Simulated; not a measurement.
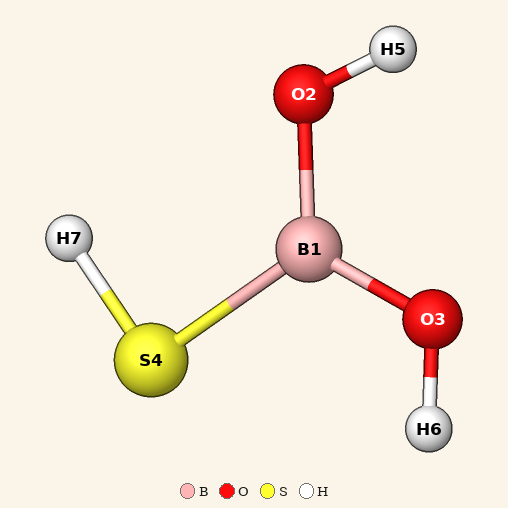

Harmonic vibrations computed with RKS PBE0-D4/def2-TZVP at a stationary point of the same level.

**How many imaginary frequencies does it have?**

A minimum: no imaginary frequency, and the lowest mode lies at 270 cm⁻¹.

**List the wavenumbers.**

15 modes: 270, 295, 390, 470, 502, 608, 641, 803, 996, 1017, 1298, 1447, 2732, 3864, 3911 cm⁻¹.

Timing: the PBE0-D4/def2-TZVP vibrational analysis behind this (7 atoms in its input) took 86 s on 4 threads of AMD EPYC 7R43. The host was shared, so the time is rough. The program was a development build.
